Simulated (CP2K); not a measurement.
# B3LYP/6-31G(d) (spherical functions) run of AlNH4O2 (SMILES [NH2][Al]([OH])[OH])

Aim: the energy change on altering one bond length of AlNH4O2 at B3LYP/6-31G* (spherical functions), from 2 runs. 

Program for the calculation: CP2K 2026.2.

2 further runs of the same task are left out: 2 set aside as unsound or not needed.

### Step 1. Starting point

AlNH4O2 has 8 atoms, charge 0, and is taken as a singlet. SMILES: `[NH2][Al]([OH])[OH]`. The coordinates come from a PBE0-D4/def2-TZVP relaxation. This is one conformer, not always the lowest.

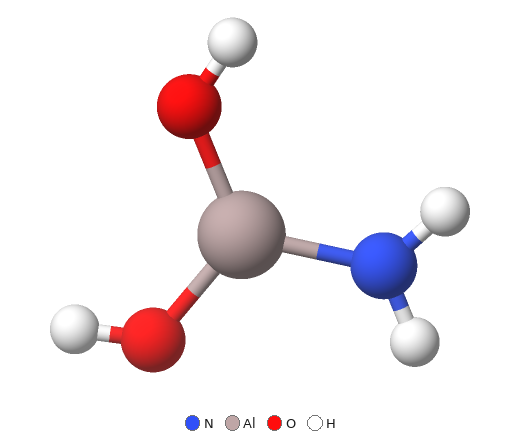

The structure, seen from a chosen angle (nitrogen blue, aluminium light grey, oxygen red, hydrogen white).

### Step 2. A single-point energy at B3LYP/6-31G(d) (spherical functions)

Contents of calc.inp:

```
&FORCE_EVAL
  METHOD QUICKSTEP
  &DFT
    BASIS_SET_FILE_NAME ./6_31gs.basis
    POTENTIAL_FILE_NAME POTENTIAL
    CHARGE 0
    MULTIPLICITY 1
    &QS
      METHOD GAPW
      EPS_DEFAULT 1.0E-10
    &END
    &MGRID
      CUTOFF 280
      REL_CUTOFF 50
      NGRIDS 4
    &END
    &POISSON
      PERIODIC NONE
      POISSON_SOLVER MULTIPOLE
    &END
    &SCF
      SCF_GUESS ATOMIC
      EPS_SCF 1.0E-07
      MAX_SCF 80
      ADDED_MOS 10
      &DIAGONALIZATION
        ALGORITHM STANDARD
      &END
      &MIXING
        METHOD DIRECT_P_MIXING
        ALPHA 0.4
      &END
    &END
    &XC
      &XC_FUNCTIONAL
        &HYB_GGA_XC_B3LYP
        &END
      &END
      &HF
        FRACTION 0.2
        &SCREENING
          EPS_SCHWARZ 1.0E-10
          SCREEN_ON_INITIAL_P F
        &END
        &INTERACTION_POTENTIAL
          POTENTIAL_TYPE COULOMB
        &END
        &MEMORY
          MAX_MEMORY 1050
        &END
      &END
    &END
    &PRINT
      &MOMENTS
        PERIODIC F
        REFERENCE COM
        MAX_MOMENT 1
      &END
      &MO ON
        ENERGIES T
        OCCUPATION_NUMBERS T
        NDIGITS 6
        &EACH
          QS_SCF 0
        &END
        ADD_LAST NUMERIC
      &END
      &LOWDIN ON
      &END
      &HIRSHFELD OFF
      &END
    &END
  &END
  &SUBSYS
    &CELL
      ABC [angstrom] 10.7 11.6 8.2
      PERIODIC NONE
    &END
    &COORD
      UNIT bohr
      N     -0.8568018     2.5906255     0.3004665
      Al     0.0413850    -0.5939409    -0.0287238
      O      2.9657362    -1.5233082    -0.9465638
      O     -2.1544768    -2.8272193     0.6126492
      H      0.2509556     4.1007057    -0.0170075
      H     -2.5938381     3.1407248     0.8460304
      H      4.3218036    -0.4040234    -1.3468078
      H     -1.8005311    -4.5916565     0.4746992
    &END
    &TOPOLOGY
      &CENTER_COORDINATES
      &END
    &END
    &KIND N
      BASIS_SET 6-31Gs
      POTENTIAL ALL
      LEBEDEV_GRID 194
      RADIAL_GRID 100
    &END
    &KIND Al
      BASIS_SET 6-31Gs
      POTENTIAL ALL
      LEBEDEV_GRID 194
      RADIAL_GRID 100
    &END
    &KIND O
      BASIS_SET 6-31Gs
      POTENTIAL ALL
      LEBEDEV_GRID 194
      RADIAL_GRID 100
    &END
    &KIND H
      BASIS_SET 6-31Gs
      POTENTIAL ALL
      LEBEDEV_GRID 194
      RADIAL_GRID 100
    &END
  &END
&END

&GLOBAL
  PROJECT_NAME calc
  RUN_TYPE ENERGY
  PRINT_LEVEL MEDIUM
&END
```

Run with:

```console
$ OMP_NUM_THREADS=1 cp2k.psmp calc.inp > calc.out
```

Standard output:

```text
CP2K| version string:                                       CP2K version 2026.2
[...]
 GLOBAL| Method name                                                        CP2K
[...]
 GLOBAL| Run type                                                         ENERGY
[...]
 DFT| Spin restricted Kohn-Sham (RKS) calculation                            RKS
 DFT| Multiplicity                                                             1
[...]
 DFT| Charge                                                                   0
[...]
 FUNCTIONAL| HYB_GGA_XC_B3LYP:
[...]
 QS| Method:                                                                GAPW
[...]
 QS| Density cutoff [a.u.]:                                                140.0
[...]
 QS| Relative density cutoff [a.u.]:                                        25.0
[...]
                             - Atoms:                                          8
[...]
                             - Spherical basis functions:                     68
[...]
 Number of electrons:                                                         40
[...]
     1 P_Mix/Diag. 0.40E+00    8.0     0.77789525      -450.4783220944 -4.50E+02
[...]
    14 DIIS/Diag.  0.49E-07    2.6     5.5291E-09      -450.1607129745  0.00E+00
  *** SCF run converged in    14 steps ***
[...]
  Overlap energy of the core charge distribution:               0.00000064733415
  Self energy of the core charge distribution:               -305.20397927836683
  Core Hamiltonian energy:                                   -150.69661320681902
  Hartree energy:                                              87.90916944535024
  Exchange-correlation energy:                                -13.04323924726255
  Hartree-Fock Exchange energy:                                -8.56970604172855
[...]
                     Mulliken Population Analysis
 #  Atom  Element  Kind  Atomic population                           Net charge
       1     N        1          7.897315                             -0.897315
       2     Al       2         12.047973                              0.952027
       3     O        3          8.769479                             -0.769479
       4     O        3          8.768298                             -0.768298
       5     H        4          0.680745                              0.319255
       6     H        4          0.669502                              0.330498
       7     H        4          0.585756                              0.414244
       8     H        4          0.580932                              0.419068
 # Total charge                             40.000000                 -0.000000
[...]
  Dipole moment [Debye]
    X=  0.1060459E+01 Y=  0.1423305E+01 Z= -0.3073782E+00  Total=      1.8013472
 ENERGY| Total FORCE_EVAL ( QS ) energy [hartree]           -450.160712974464786
[...]
```

Wall time 50 s (1 thread of Intel Xeon Platinum 8375C at 2.90GHz (Ice Lake), shared host); peak memory 0.64 GiB.

### Step 3. The distorted shape, same level

Contents of molecule.xyz:

```xyz
8

N     -0.917641     1.518437     0.304707
Al    -0.442341    -0.166763     0.130507
O      1.569400    -0.806100    -0.500900
O     -1.604341    -1.348563     0.469907
H     -0.331441     2.317537     0.136707
H     -1.836841     1.809537     0.593407
H      2.287000    -0.213800    -0.712700
H     -1.417041    -2.282263     0.396907
```

Contents of calc.inp:

```
&force_eval
 method QS
 &dft
  basis_set_file_name ./6_31gs.basis
  potential_file_name POTENTIAL
  charge 0
  multiplicity 1
  &qs
   method GAPW
   eps_default 1.0E-10
  &end qs
  &mgrid
   cutoff 280
   rel_cutoff 50
   ngrids 4
  &end mgrid
  &poisson
   periodic NONE
   poisson_solver MULTIPOLE
  &end poisson
  &scf
   scf_guess ATOMIC
   eps_scf 1.0E-07
   max_scf 150
   added_mos 3
   &diagonalization
    algorithm STANDARD
   &end diagonalization
   &mixing
    method DIRECT_P_MIXING
    alpha 0.4
   &end mixing
  &end scf
  &xc
   &xc_functional
    &hyb_gga_xc_b3lyp
    &end hyb_gga_xc_b3lyp
   &end xc_functional
   &hf
    fraction 0.2
    &screening
     eps_schwarz 1.0E-10
     screen_on_initial_p F
    &end screening
    &interaction_potential
     potential_type COULOMB
    &end interaction_potential
    &memory
     max_memory 1050
    &end memory
   &end hf
  &end xc
  &print
   &moments
    periodic F
    reference COM
    max_moment 1
   &end moments
   &mo ON
    energies T
    occupation_numbers T
    ndigits 6
    &each
     qs_scf 0
    &end each
    add_last NUMERIC
   &end mo
   &lowdin ON
   &end lowdin
   &hirshfeld OFF
   &end hirshfeld
  &end print
 &end dft
 &subsys
  &cell
   abc [angstrom] 11.1 11.6 8.3
   periodic NONE
  &end cell
  &topology
   coord_file_name molecule.xyz
   coord_file_format XYZ
   &center_coordinates
   &end center_coordinates
  &end topology
  &kind N
   basis_set 6-31Gs
   potential ALL
   lebedev_grid 194
   radial_grid 100
  &end kind
  &kind Al
   basis_set 6-31Gs
   potential ALL
   lebedev_grid 194
   radial_grid 100
  &end kind
  &kind O
   basis_set 6-31Gs
   potential ALL
   lebedev_grid 194
   radial_grid 100
  &end kind
  &kind H
   basis_set 6-31Gs
   potential ALL
   lebedev_grid 194
   radial_grid 100
  &end kind
 &end subsys
&end force_eval
&global
 project calc
 run_type ENERGY
 print_level MEDIUM
&end global
```

Run with:

```console
$ OMP_NUM_THREADS=1 cp2k.psmp calc.inp > calc.out
```

Standard output (excerpt; [...] marks lines left out):

```text
CP2K| version string:                                       CP2K version 2026.2
[...]
 GLOBAL| Method name                                                        CP2K
[...]
 GLOBAL| Run type                                                         ENERGY
[...]
 DFT| Spin restricted Kohn-Sham (RKS) calculation                            RKS
 DFT| Multiplicity                                                             1
[...]
 DFT| Charge                                                                   0
[...]
 FUNCTIONAL| HYB_GGA_XC_B3LYP:
[...]
 QS| Method:                                                                GAPW
[...]
 QS| Density cutoff [a.u.]:                                                140.0
[...]
 QS| Relative density cutoff [a.u.]:                                        25.0
[...]
                             - Atoms:                                          8
[...]
                             - Spherical basis functions:                     68
[...]
 Number of electrons:                                                         40
[...]
     1 P_Mix/Diag. 0.40E+00    6.4     0.76879733      -450.2605058037 -4.50E+02
[...]
    16 DIIS/Diag.  0.12E-06    2.3     0.00000005      -450.1014483724  7.39E-13
  *** SCF run converged in    16 steps ***
[...]
  Overlap energy of the core charge distribution:               0.00000063272318
  Self energy of the core charge distribution:               -305.20397927836683
  Core Hamiltonian energy:                                   -151.02310506561852
  Hartree energy:                                              88.28857060468691
  Exchange-correlation energy:                                -12.96581232203804
  Hartree-Fock Exchange energy:                                -8.54258788916058
[...]
                     Mulliken Population Analysis
 #  Atom  Element  Kind  Atomic population                           Net charge
       1     N        1          7.880571                             -0.880571
       2     Al       2         12.041168                              0.958832
       3     O        3          8.820674                             -0.820674
       4     O        3          8.751562                             -0.751562
[...]
  Dipole moment [Debye]
    X= -0.7122827E+00 Y=  0.1766034E+01 Z=  0.2554088E+00  Total=      1.9213163
 ENERGY| Total FORCE_EVAL ( QS ) energy [hartree]           -450.101448372449283
[...]
```

Wall time 50 s (1 thread of Intel Xeon Platinum 8375C at 2.90GHz (Ice Lake), shared host); peak memory 0.69 GiB.

### Step 4. Results

At B3LYP/6-31G* (spherical functions):

| quantity | value |
| --- | --- |
| first shape: total energy | -450.16071 Eh |
| first shape: dipole moment | 1.80 D |
| first shape: HOMO energy | -6.63 eV |
| first shape: LUMO energy | -0.10 eV |
| first shape: HOMO–LUMO gap | 6.53 eV |
| distorted shape: total energy | -450.10145 Eh |
| distorted shape: dipole moment | 1.92 D |
| distorted shape: HOMO energy | -6.49 eV |
| distorted shape: LUMO energy | -1.01 eV |
| distorted shape: HOMO–LUMO gap | 5.49 eV |
| energy change with the Al2–O3 bond stretched from 1.695 to 2.203 Å | 1.613 eV |

What this shows: With the Al2–O3 bond stretched from 1.695 to 2.203 Å the energy rises by 1.61 eV (156 kJ/mol). The first shape isn't relaxed at this level, so the change isn't measured from a minimum.
